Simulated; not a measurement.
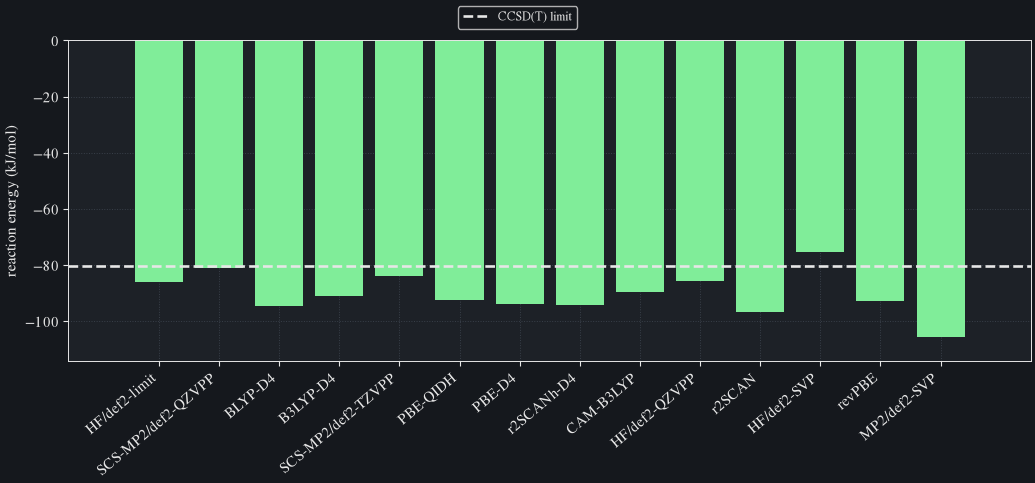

Electronic reaction energy of C₂H₅BBrF (CCB(F)Br) + CH₃F₃Ti ([CH3][Ti]([F])([F])[F]) → C₃H₈BF (CCB(C)F) + TiBrF₃ ([F][Ti]([F])([F])[Br]) (SMILES in brackets) at several levels (functionals in def2-TZVPP unless a basis is named), isolated molecules at PBE0-D4 triple-zeta geometries, minima by their frequencies, no zero-point or thermal terms. The line is frozen-core CCSD(T) at the basis limit (MP2 extrapolated from triple and quadruple zeta, plus CCSD(T) less MP2 in a smaller set). PBE-QIDH holds a correlation term that converges slowly with the basis, so part of the distance to the limit is basis error. No dispersion term is added to PBE-QIDH, CAM-B3LYP, r2SCAN and revPBE. The distance of SCS-MP2/def2-QZVPP, SCS-MP2/def2-TZVPP, HF/def2-SVP and MP2/def2-SVP to the limit includes basis error. The limit lies 6.0 kJ/mol from CCSD(T)/def2-TZVPP, so the line itself is uncertain by a part of that.

Question: What range do the values span, the line included?

Answer: From −105.8 kJ/mol (MP2/def2-SVP) to −75.5 kJ/mol (HF/def2-SVP).

Question: What do zero-point energy and temperature add?

Answer: Zero-point change 5.0 kJ/mol; at 298.15 K and 1 bar the CCSD(T) limit plus thermal terms gives an enthalpy of reaction of −75.7 and a free energy of −76.1 kJ/mol (harmonic PBE0-D4 modes, ideal gas).

Caveats: no scalar relativity up to krypton; outer-core shells are correlated without core-valence functions, which makes the correlated values less sure; one conformer of each flexible molecule.
